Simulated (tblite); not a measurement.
# C3H8O3Si: geometry relaxation

The run: geometry relaxation of C3H8O3Si, SMILES CO[SiH2]OC(C)=O. Method and program: GFN2-xTB geometry optimisation, gas phase (tblite 0.8.0).

It belongs to a series of runs on one base structure; here: H on Si replaced by OCH3.

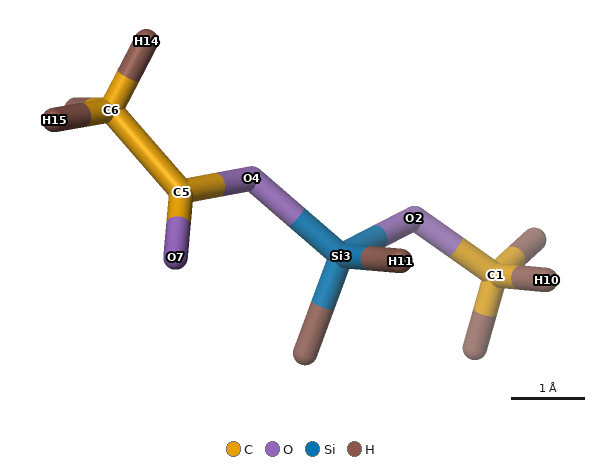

*The starting structure (stick view, seen at a tilt; atoms are numbered from 1 in the order of the input).*

## Input
```
{"job": {"kind": "relax", "xc": "GFN2-xTB", "basis": "xTB"}, "charge": 0, "multiplicity": 1}
C     -3.140600     0.157600     0.764800
O     -1.810500     0.611500     0.676200
Si    -0.674600    -0.407400    -0.011900
O      0.803100     0.322200    -0.009400
C      1.906800    -0.282500    -0.500300
C      3.089000     0.622500    -0.347100
O      1.964200    -1.384000    -1.030700
H     -3.733600     0.949000     1.254500
H     -3.226800    -0.750700     1.375300
H     -3.575900    -0.012500    -0.226600
H     -1.117900    -0.670900    -1.409700
H     -0.658800    -1.667800     0.764600
H      3.261600     0.822000     0.726600
H      2.931100     1.555700    -0.890800
H      3.978500     0.143300    -0.754500
```

The first line tells a small driver script what to run in tblite; the rest is the geometry in Å.

Command:
```bash
OMP_NUM_THREADS=1 python <driver script> task.json out
```

## The program's output
```
step      E/eV     max force
  0    -667.64265    2.334
  1    -667.71532    2.493
  2    -667.76932    0.558
  3    -667.78883    0.364
  4    -667.80364    0.316
  5    -667.81420    0.335
  6    -667.83504    0.404
  7    -667.85131    0.458
  8    -667.86546    0.385
  9    -667.87735    0.280
 10    -667.88770    0.320
 11    -667.89684    0.289
 12    -667.90489    0.221
 13    -667.90945    0.143
 14    -667.91226    0.161
 15    -667.91508    0.154
 16    -667.91766    0.130
 17    -667.91943    0.114
 18    -667.92047    0.073
 19    -667.92130    0.083
 20    -667.92222    0.084
 21    -667.92307    0.082
 22    -667.92364    0.076
 23    -667.92406    0.062
 24    -667.92466    0.085
 25    -667.92564    0.116
 26    -667.92698    0.120
 27    -667.92838    0.089
 28    -667.92954    0.082
 29    -667.93057    0.083
 30    -667.93168    0.101
 31    -667.93257    0.079
 32    -667.93309    0.039
 33    -667.93345    0.044
 34    -667.93387    0.061
 35    -667.93446    0.070
 36    -667.93516    0.068
 37    -667.93592    0.073
 38    -667.93678    0.078
 39    -667.93784    0.080
 40    -667.93896    0.083
 41    -667.93980    0.068
 42    -667.94028    0.052
 43    -667.94053    0.038
 44    -667.94070    0.030
 45    -667.94087    0.033
 46    -667.94102    0.030
 47    -667.94116    0.030
 48    -667.94129    0.033
 49    -667.94141    0.029
 50    -667.94149    0.019
 51    -667.94155    0.015
 52    -667.94159    0.015
 53    -667.94162    0.013
 54    -667.94165    0.014
 55    -667.94166    0.009
```

## Trajectory as extended XYZ (Å, eV, eV/Å), 15 of the 56 frames kept, from step=0 to step=55
```
15
Properties=species:S:1:pos:R:3:forces:R:3 step=0 energy=-667.64265
C    -3.1406    0.1576    0.7648   -0.1660   0.5410   0.2760
O    -1.8105    0.6115    0.6762    0.8420  -0.9260  -0.5140
Si   -0.6746   -0.4074   -0.0119   -1.2950  -0.0840  -0.0040
O     0.8031    0.3222   -0.0094    0.1360  -0.7860  -0.2610
C     1.9068   -0.2825   -0.5003   -0.0920  -0.8970  -0.6930
C     3.0890    0.6225   -0.3471    0.5780   0.0150   0.3150
O     1.9642   -1.3840   -1.0307   -0.6940   1.9170   1.1370
H    -3.7336    0.9490    1.2545    0.2910  -0.1890  -0.1290
H    -3.2268   -0.7507    1.3753    0.1320   0.1230  -0.2580
H    -3.5759   -0.0125   -0.2266    0.1960  -0.1220   0.1440
H    -1.1179   -0.6709   -1.4097    0.2730   0.1140   0.3890
H    -0.6588   -1.6678    0.7646    0.1570   0.3250  -0.1390
H     3.2616    0.8220    0.7266   -0.1840   0.0840  -0.5590
H     2.9311    1.5557   -0.8908   -0.1220  -0.0640   0.2690
H     3.9785    0.1433   -0.7545   -0.0530  -0.0510   0.0260
15
Properties=species:S:1:pos:R:3:forces:R:3 step=4 energy=-667.80364
C    -3.1302    0.1741    0.7689   -0.0050   0.0480   0.0250
O    -1.7896    0.5730    0.6595    0.1940  -0.0090  -0.0350
Si   -0.7093   -0.4330   -0.0246    0.0080  -0.1210  -0.0240
O     0.7793    0.2840   -0.0152   -0.0490   0.2330   0.1170
C     1.8980   -0.2615   -0.5007   -0.2500  -0.1940   0.0030
C     3.1041    0.6232   -0.3458   -0.1090  -0.0370   0.0380
O     1.9233   -1.3521   -1.0032   -0.1160   0.1000   0.0580
H    -3.7148    0.9559    1.2549    0.2100   0.1050   0.0030
H    -3.2170   -0.7398    1.3580    0.0450  -0.0310   0.0160
H    -3.5608   -0.0185   -0.2146    0.0400  -0.0020  -0.0490
H    -1.1027   -0.6665   -1.3984   -0.0020  -0.0690  -0.2900
H    -0.6469   -1.6529    0.7585    0.0860  -0.1990   0.0970
H     3.2536    0.8332    0.7096    0.0070   0.0780   0.0170
H     2.9247    1.5545   -0.8709   -0.0030   0.1400   0.0170
H     3.9837    0.1345   -0.7553   -0.0570  -0.0410   0.0080
15
Properties=species:S:1:pos:R:3:forces:R:3 step=8 energy=-667.86546
C    -3.0959    0.1888    0.7680    0.0800  -0.0660  -0.0290
O    -1.7442    0.5373    0.6404   -0.0070  -0.0750  -0.0760
Si   -0.7137   -0.5024   -0.0586    0.1320   0.1070   0.0040
O     0.7291    0.3106    0.0132    0.1470   0.0100  -0.0540
C     1.8368   -0.2431   -0.4775    0.1400   0.1850   0.0580
C     3.0745    0.6223   -0.3437   -0.1100   0.0840   0.0930
O     1.8417   -1.3347   -0.9783   -0.0810  -0.0200   0.0040
H    -3.6343    1.0015    1.2594    0.1320  -0.0590  -0.0700
H    -3.1946   -0.7304    1.3482   -0.0270   0.0620   0.1360
H    -3.5330   -0.0169   -0.2118   -0.0300   0.1600  -0.0040
H    -1.0840   -0.6859   -1.4635    0.0740  -0.1260   0.1110
H    -0.6094   -1.6975    0.7750    0.0120  -0.0690  -0.1590
H     3.2469    0.8627    0.7044   -0.0530  -0.1320   0.0410
H     2.9183    1.5786   -0.8437   -0.0360  -0.1420  -0.1070
H     3.9572    0.1172   -0.7505   -0.3730   0.0810   0.0520
15
Properties=species:S:1:pos:R:3:forces:R:3 step=12 energy=-667.90489
C    -3.0629    0.1869    0.7625   -0.0270   0.0590   0.0160
O    -1.7131    0.5050    0.6153    0.0140   0.0090   0.0150
Si   -0.6859   -0.5302   -0.0774   -0.0150  -0.0480   0.0250
O     0.7172    0.3403    0.0267   -0.1200   0.0730   0.0520
C     1.8110   -0.2192   -0.4597   -0.1140  -0.0620  -0.0160
C     3.0357    0.6364   -0.3249    0.0700  -0.0340  -0.0330
O     1.7862   -1.3147   -0.9584    0.1180   0.0580   0.0050
H    -3.5591    1.0221    1.2507   -0.0210   0.0660   0.0450
H    -3.1861   -0.7132    1.3689   -0.0030   0.0230  -0.0290
H    -3.5233    0.0142   -0.2119   -0.0220  -0.0250   0.0150
H    -1.0541   -0.7276   -1.4794    0.1030  -0.1030   0.0860
H    -0.5823   -1.7371    0.7450    0.0460   0.0140  -0.1800
H     3.2293    0.8573    0.7202   -0.0890   0.0150   0.0750
H     2.9005    1.5754   -0.8521   -0.1180   0.0650  -0.0020
H     3.8826    0.1124   -0.7445    0.1770  -0.1100  -0.0740
15
Properties=species:S:1:pos:R:3:forces:R:3 step=16 energy=-667.91766
C    -3.0571    0.1971    0.7641   -0.0280   0.0180   0.0170
O    -1.7049    0.4964    0.6106   -0.0400   0.0350   0.0240
Si   -0.6814   -0.5393   -0.0792   -0.0020   0.0300  -0.0040
O     0.7033    0.3556    0.0347    0.0820  -0.0690  -0.0430
C     1.7958   -0.2085   -0.4526    0.1010   0.0250  -0.0090
C     3.0315    0.6364   -0.3239   -0.0260   0.0160  -0.0020
O     1.7813   -1.3031   -0.9519   -0.0630  -0.0290   0.0020
H    -3.5379    1.0405    1.2554   -0.0300   0.0290   0.0140
H    -3.1847   -0.7019    1.3709   -0.0240   0.0250   0.0010
H    -3.5243    0.0218   -0.2075   -0.0170   0.0190   0.0310
H    -1.0258   -0.7629   -1.4754    0.0290  -0.0620  -0.0590
H    -0.5631   -1.7576    0.7068    0.0410  -0.0920  -0.0120
H     3.2078    0.8563    0.7286    0.0070   0.0040  -0.0800
H     2.8768    1.5775   -0.8505    0.0290  -0.0430   0.0530
H     3.8784    0.0998   -0.7492   -0.0590   0.0940   0.0670
15
Properties=species:S:1:pos:R:3:forces:R:3 step=20 energy=-667.92222
C    -3.0599    0.2056    0.7684    0.0060   0.0120   0.0070
O    -1.7054    0.4968    0.6110    0.0240  -0.0520  -0.0300
Si   -0.6799   -0.5408   -0.0799   -0.0130  -0.0400  -0.0110
O     0.7069    0.3535    0.0332   -0.0420  -0.0010   0.0130
C     1.7988   -0.2094   -0.4541   -0.0600  -0.0570  -0.0120
C     3.0269    0.6382   -0.3235   -0.0010   0.0000   0.0100
O     1.7753   -1.3049   -0.9510    0.0450  -0.0370  -0.0260
H    -3.5371    1.0523    1.2600   -0.0020   0.0020   0.0000
H    -3.1901   -0.6933    1.3737   -0.0260   0.0180   0.0320
H    -3.5298    0.0291   -0.2009   -0.0240   0.0340   0.0050
H    -1.0087   -0.7871   -1.4801    0.0070   0.0050   0.0120
H    -0.5490   -1.7768    0.6861    0.0040   0.0270  -0.0110
H     3.2012    0.8582    0.7255    0.0110   0.0200   0.0520
H     2.8712    1.5778   -0.8448    0.0020   0.0550  -0.0250
H     3.8752    0.1087   -0.7427    0.0700   0.0140  -0.0160
15
Properties=species:S:1:pos:R:3:forces:R:3 step=24 energy=-667.92466
C    -3.0618    0.2119    0.7722   -0.0170  -0.0130  -0.0050
O    -1.7049    0.4871    0.6065   -0.0300  -0.0060   0.0070
Si   -0.6815   -0.5504   -0.0841    0.0110  -0.0150  -0.0140
O     0.7035    0.3455    0.0315    0.0250  -0.0420  -0.0260
C     1.7964   -0.2166   -0.4567    0.0730   0.0430   0.0070
C     3.0245    0.6403   -0.3222    0.0090   0.0120  -0.0010
O     1.7794   -1.3121   -0.9548    0.0340   0.0390   0.0090
H    -3.5356    1.0612    1.2632    0.0510   0.0270   0.0050
H    -3.1997   -0.6829    1.3820   -0.0170   0.0090   0.0100
H    -3.5387    0.0413   -0.1947   -0.0180   0.0060   0.0010
H    -0.9982   -0.8001   -1.4837   -0.0270   0.0070  -0.0360
H    -0.5395   -1.7855    0.6746   -0.0120  -0.0290   0.0380
H     3.1985    0.8630    0.7292   -0.0300  -0.0140  -0.0270
H     2.8692    1.5840   -0.8430   -0.0180  -0.0470   0.0190
H     3.8839    0.1214   -0.7391   -0.0340   0.0210   0.0120
15
Properties=species:S:1:pos:R:3:forces:R:3 step=28 energy=-667.92954
C    -3.0699    0.2228    0.7788    0.0200   0.0370   0.0130
O    -1.7072    0.4515    0.5925    0.0210  -0.0050  -0.0060
Si   -0.6831   -0.5843   -0.1007    0.0330  -0.0040   0.0050
O     0.7001    0.3191    0.0219    0.0260  -0.0250  -0.0180
C     1.8073   -0.2219   -0.4591    0.0120  -0.0270  -0.0440
C     3.0217    0.6501   -0.3158   -0.0150   0.0330   0.0070
O     1.8125   -1.3144   -0.9631    0.0170  -0.0280  -0.0100
H    -3.5007    1.0938    1.2712    0.0290   0.0490   0.0100
H    -3.2305   -0.6552    1.4087   -0.0170  -0.0120  -0.0790
H    -3.5684    0.0739   -0.1816   -0.0020  -0.0640   0.0470
H    -0.9879   -0.8243   -1.5075   -0.0270  -0.0020   0.0320
H    -0.5249   -1.8152    0.6668   -0.0400   0.0070  -0.0140
H     3.1789    0.8699    0.7367    0.0150   0.0230   0.0280
H     2.8531    1.5883   -0.8371   -0.0310   0.0520   0.0030
H     3.8947    0.1540   -0.7308   -0.0410  -0.0340   0.0260
15
Properties=species:S:1:pos:R:3:forces:R:3 step=31 energy=-667.93257
C    -3.0717    0.2340    0.7842    0.0340   0.0060  -0.0030
O    -1.7060    0.4307    0.5839    0.0380   0.0100  -0.0070
Si   -0.6800   -0.6040   -0.1094   -0.0500   0.0130   0.0160
O     0.7031    0.2985    0.0123   -0.0320   0.0260   0.0040
C     1.8180   -0.2276   -0.4664   -0.0570  -0.0400   0.0180
C     3.0181    0.6609   -0.3112   -0.0210  -0.0140   0.0040
O     1.8369   -1.3197   -0.9700    0.0580  -0.0370  -0.0390
H    -3.4746    1.1201    1.2771    0.0260  -0.0210  -0.0200
H    -3.2511   -0.6412    1.4123    0.0200   0.0010   0.0000
H    -3.5864    0.0830   -0.1671    0.0140   0.0080  -0.0020
H    -0.9879   -0.8377   -1.5168   -0.0160  -0.0140   0.0340
H    -0.5241   -1.8321    0.6621   -0.0310  -0.0070  -0.0200
H     3.1689    0.8770    0.7436   -0.0030   0.0280   0.0030
H     2.8387    1.5973   -0.8322   -0.0060   0.0460   0.0120
H     3.8937    0.1686   -0.7215    0.0270  -0.0050  -0.0010
15
Properties=species:S:1:pos:R:3:forces:R:3 step=35 energy=-667.93446
C    -3.0664    0.2393    0.7855   -0.0060  -0.0020  -0.0010
O    -1.7011    0.4263    0.5808   -0.0160   0.0310   0.0180
Si   -0.6846   -0.6134   -0.1115    0.0220  -0.0210  -0.0080
O     0.6991    0.2867    0.0056    0.0170  -0.0640  -0.0210
C     1.8187   -0.2354   -0.4684    0.0560   0.0310  -0.0280
C     3.0122    0.6651   -0.3087    0.0070   0.0190   0.0050
O     1.8572   -1.3248   -0.9777   -0.0380   0.0300   0.0330
H    -3.4559    1.1304    1.2767   -0.0190   0.0080   0.0110
H    -3.2549   -0.6333    1.4148    0.0460   0.0070   0.0130
H    -3.5904    0.0902   -0.1611    0.0400   0.0180  -0.0220
H    -0.9930   -0.8487   -1.5158   -0.0320  -0.0230  -0.0190
H    -0.5314   -1.8435    0.6553   -0.0260  -0.0220   0.0000
H     3.1618    0.8857    0.7458   -0.0180  -0.0060   0.0030
H     2.8299    1.6060   -0.8250   -0.0070  -0.0390   0.0080
H     3.8943    0.1775   -0.7155   -0.0260   0.0350   0.0080
15
Properties=species:S:1:pos:R:3:forces:R:3 step=39 energy=-667.93784
C    -3.0551    0.2557    0.7903    0.0270   0.0460   0.0140
O    -1.6883    0.4156    0.5736    0.0500  -0.0550  -0.0300
Si   -0.6936   -0.6463   -0.1216   -0.0050  -0.0020  -0.0220
O     0.6945    0.2411   -0.0152    0.0060   0.0660   0.0410
C     1.8325   -0.2474   -0.4792   -0.0440  -0.0290   0.0230
C     2.9995    0.6814   -0.2981    0.0040   0.0010   0.0080
O     1.9013   -1.3333   -0.9904    0.0290  -0.0310  -0.0240
H    -3.4140    1.1600    1.2802   -0.0650   0.0060   0.0240
H    -3.2525   -0.6079    1.4298    0.0180   0.0120  -0.0260
H    -3.5897    0.1191   -0.1528    0.0350  -0.0160   0.0110
H    -1.0151   -0.8865   -1.5234   -0.0280  -0.0100  -0.0070
H    -0.5560   -1.8832    0.6389   -0.0200   0.0050   0.0090
H     3.1356    0.9049    0.7566   -0.0290  -0.0380   0.0480
H     2.8035    1.6195   -0.8087   -0.0350   0.0330  -0.0580
H     3.8929    0.2154   -0.6990    0.0570   0.0120  -0.0120
15
Properties=species:S:1:pos:R:3:forces:R:3 step=43 energy=-667.94053
C    -3.0420    0.2687    0.7930    0.0140  -0.0100  -0.0030
O    -1.6744    0.4141    0.5707    0.0050   0.0250   0.0110
Si   -0.6984   -0.6612   -0.1283    0.0120   0.0070  -0.0060
O     0.6943    0.2195   -0.0233    0.0050  -0.0190   0.0010
C     1.8397   -0.2571   -0.4837    0.0130   0.0000   0.0020
C     2.9934    0.6904   -0.2924   -0.0120  -0.0090  -0.0120
O     1.9288   -1.3395   -0.9991   -0.0150   0.0060   0.0060
H    -3.4067    1.1713    1.2845    0.0210  -0.0080  -0.0100
H    -3.2382   -0.5952    1.4313   -0.0160  -0.0010  -0.0050
H    -3.5742    0.1299   -0.1505   -0.0030  -0.0040   0.0110
H    -1.0417   -0.9071   -1.5246    0.0050   0.0050  -0.0050
H    -0.5832   -1.9011    0.6332    0.0090   0.0210   0.0020
H     3.1156    0.9082    0.7668   -0.0200  -0.0190  -0.0260
H     2.7839    1.6264   -0.8064   -0.0150  -0.0250   0.0100
H     3.8988    0.2407   -0.6904   -0.0010   0.0310   0.0220
15
Properties=species:S:1:pos:R:3:forces:R:3 step=47 energy=-667.94116
C    -3.0358    0.2733    0.7945   -0.0120   0.0020   0.0010
O    -1.6683    0.4126    0.5693   -0.0070  -0.0120  -0.0020
Si   -0.6992   -0.6680   -0.1330   -0.0090   0.0090   0.0070
O     0.6956    0.2061   -0.0269    0.0050   0.0090   0.0020
C     1.8444   -0.2631   -0.4864   -0.0090  -0.0150  -0.0160
C     2.9882    0.6932   -0.2913    0.0040   0.0010   0.0080
O     1.9407   -1.3437   -1.0032   -0.0070  -0.0280  -0.0090
H    -3.3938    1.1786    1.2849    0.0110   0.0060   0.0020
H    -3.2409   -0.5880    1.4336    0.0190  -0.0060   0.0050
H    -3.5739    0.1363   -0.1456    0.0100   0.0010  -0.0160
H    -1.0479   -0.9159   -1.5280    0.0110   0.0120   0.0020
H    -0.5887   -1.9065    0.6304    0.0090   0.0060   0.0060
H     3.1020    0.9075    0.7682   -0.0150   0.0090   0.0230
H     2.7705    1.6271   -0.8033   -0.0200   0.0110  -0.0030
H     3.9027    0.2586   -0.6822    0.0110  -0.0060  -0.0100
15
Properties=species:S:1:pos:R:3:forces:R:3 step=51 energy=-667.94155
C    -3.0336    0.2738    0.7944    0.0040   0.0030  -0.0010
O    -1.6663    0.4131    0.5696    0.0040   0.0010  -0.0030
Si   -0.6990   -0.6673   -0.1336    0.0100  -0.0080   0.0020
O     0.6969    0.2045   -0.0266   -0.0010  -0.0020  -0.0140
C     1.8439   -0.2671   -0.4887    0.0050  -0.0030   0.0080
C     2.9857    0.6925   -0.2909   -0.0070  -0.0060  -0.0010
O     1.9378   -1.3485   -1.0045    0.0050   0.0060  -0.0040
H    -3.3880    1.1803    1.2847   -0.0140   0.0010   0.0030
H    -3.2368   -0.5879    1.4338    0.0040   0.0030  -0.0010
H    -3.5696    0.1370   -0.1472   -0.0010   0.0020   0.0020
H    -1.0467   -0.9149   -1.5290    0.0080   0.0120   0.0040
H    -0.5872   -1.9043    0.6313    0.0040  -0.0040   0.0050
H     3.0927    0.9063    0.7704   -0.0060   0.0020  -0.0100
H     2.7612    1.6261   -0.8024   -0.0020  -0.0090   0.0090
H     3.9045    0.2643   -0.6803   -0.0130   0.0010   0.0010
15
Properties=species:S:1:pos:R:3:forces:R:3 step=55 energy=-667.94166
C    -3.0324    0.2755    0.7946    0.0030   0.0010   0.0000
O    -1.6648    0.4127    0.5688    0.0010   0.0040   0.0000
Si   -0.6985   -0.6693   -0.1336   -0.0060   0.0000   0.0020
O     0.6974    0.2014   -0.0299   -0.0020  -0.0010   0.0020
C     1.8453   -0.2699   -0.4896   -0.0040   0.0030  -0.0080
C     2.9837    0.6923   -0.2902    0.0010   0.0030   0.0010
O     1.9415   -1.3503   -1.0067    0.0030  -0.0010   0.0020
H    -3.3871    1.1820    1.2853   -0.0010  -0.0050  -0.0030
H    -3.2353   -0.5860    1.4343    0.0000   0.0020  -0.0010
H    -3.5690    0.1387   -0.1467    0.0000   0.0020   0.0040
H    -1.0462   -0.9138   -1.5290    0.0020   0.0020  -0.0040
H    -0.5873   -1.9059    0.6321    0.0040  -0.0030   0.0030
H     3.0880    0.9072    0.7707    0.0020  -0.0030   0.0070
H     2.7565    1.6254   -0.8004   -0.0040   0.0020  -0.0050
H     3.9039    0.2678   -0.6790    0.0010  -0.0040   0.0000
```

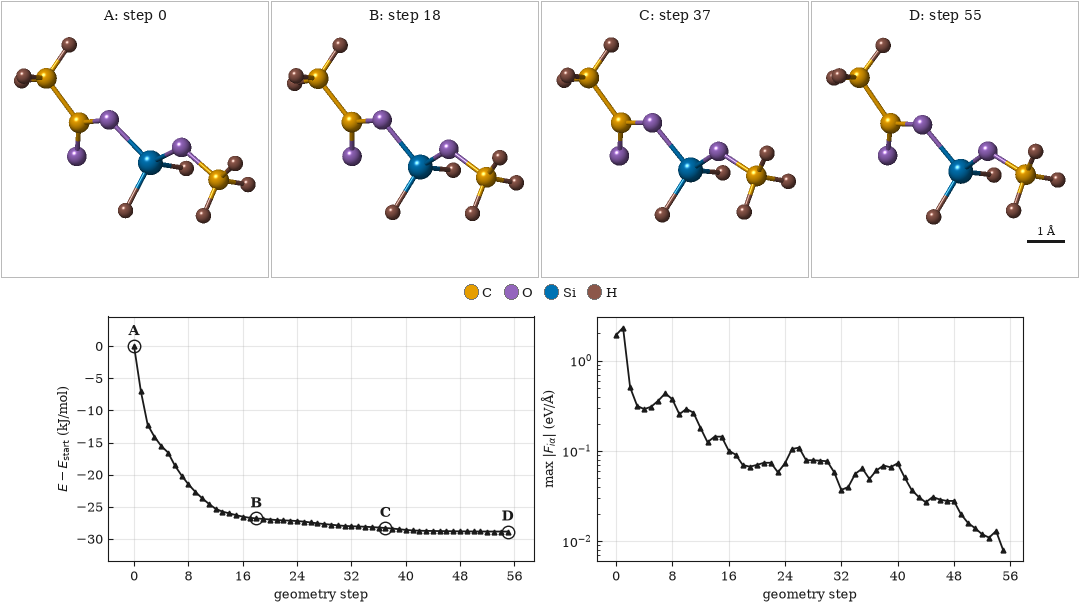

*Frames of the relaxation (ball-and-stick view, seen at a tilt) above the curves, on which the letters mark them (steps are counted from 0).*

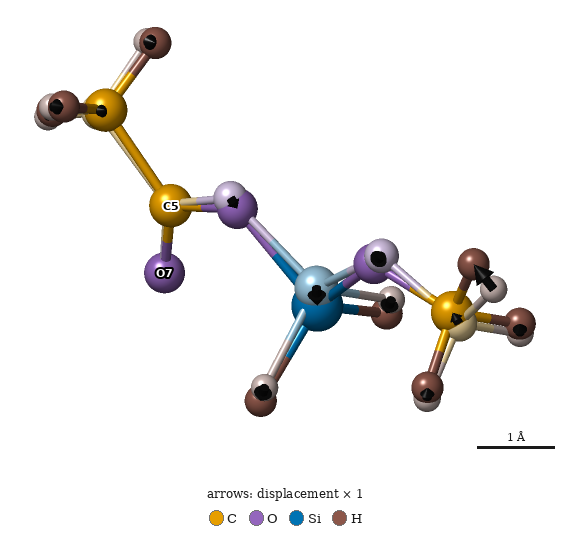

*Start (faint) and end (solid) with the displacements as black arrows, at true length (ball-and-stick view, seen at a tilt). The two geometries are laid on each other by the best rigid fit.*

After 55 geometry steps the energy has fallen by 28.9 kJ/mol. The largest force component goes from 1.9 to 0.008 eV/Å. The atom that moves furthest after the best rigid fit is H8 (0.42 Å). By element the largest moves are H 0.42 Å, Si 0.29 Å, O 0.27 Å, C 0.16 Å. Distances before and after: O2–Si3 1.674 → 1.612 Å, Si3–H11 1.490 → 1.459 Å, O4–C5 1.351 → 1.323 Å, C5–O7 1.224 → 1.202 Å. Among the angles that change: O2–Si3–O4 109.8° → 97.2°, C1–O2–Si3 118.1° → 126.4°, O2–Si3–H11 106.9° → 112.7°. (Atoms are counted from 1 in the order of the input.)

## Key numbers

| quantity | value |
| --- | --- |
| outcome | converged |
| total energy | −667.9417 eV |
| hardware | 1 CPU thread, shared host |
| peak memory | 0.18 GiB |

The GFN2-xTB geometry optimisation behind this (15 atoms in its input) needed 0.26 s (wall time) on one thread of Arm Neoverse V2. The machine was shared with other jobs, which can slow a run.
